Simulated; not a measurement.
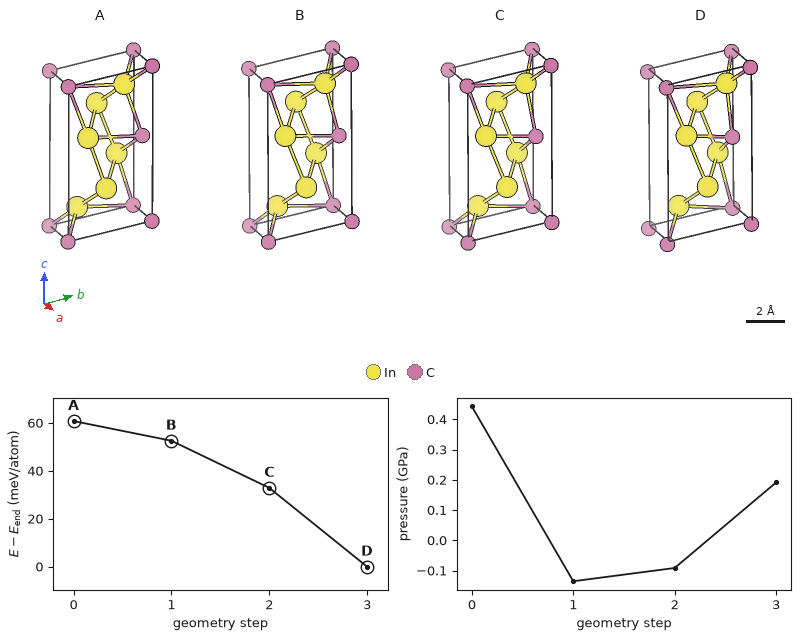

Frames of a relaxation of crystalline In₃C (built on the BiF3 (D0_3)_225 type) (coarse preliminary run), marked on the history of the run. Style: ball-and-stick. Shown: the cell of the calculation, reduced to other axes, slightly off an axis. Lengths and directions refer to the drawn axes.

Level of theory: DFT PBE, scalar-relativistic, plane waves, PAW. Settings: plane-wave cutoff 420 eV; k-point mesh 6 × 6 × 6; occupations gaussian; smearing width 0.1 eV; no spin polarisation; cell and atoms relaxed; force threshold 0.015 eV/Å; at most 120 steps.

Q: Describe the path.

A: The run was cut off at its time limit before the relaxation converged, so the last structure is only a point on the way. Over 3 geometry steps the energy falls by 60.8 meV per atom. Largest force component: 0.31 eV/Å at the start, 0.48 eV/Å at the end. The pressure goes from 0.44 to 0.19 GPa. The atom that moves furthest relative to the cell is a C atom (0.53 Å roughly along [2 −3 0]). Largest moves by element: C 0.53 Å, In 0.19 Å. The volume changes by +1.2 %, with a 4.909 → 4.902 Å (−0.1 %), b 4.982 → 4.974 Å (−0.2 %), c 8.526 → 8.616 Å (+1.1 %), α 73.1° → 73.8°. Near-neighbour distances that change, for instance: C–In 3.225 → 3.870 Å, C–In 3.004 → 2.545 Å, C–In 2.925 → 2.562 Å, C–In 3.028 → 3.380 Å. Bond angles that change, for instance: In–In–In 107.4° → 111.7°, In–In–In 107.3° → 103.3°, In–In–In 109.0° → 112.8°. The space group stays P1 (No. 1). From step 0 to 1: a C atom moves most (0.15 Å), volume +1.3 %, energy −8.2 meV per atom. From step 1 to 2: a C atom moves most (0.19 Å), energy −19.7 meV per atom. From step 2 to 3: a C atom moves most (0.20 Å), energy −32.9 meV per atom.

Cost: the PBE cell relaxation behind this (8 atoms in its input) was stopped at its time limit after 14 min of wall time on one thread of AMD EPYC (Zen 3), with a peak memory of 0.92 GiB. The command was `dft run input.yaml --threads 1 --pin off --max-ram 2560MiB --backend cpu --events-out ev --progress --plain --runs-dir out`. The host was shared, so the time is rough. The program was a development build.
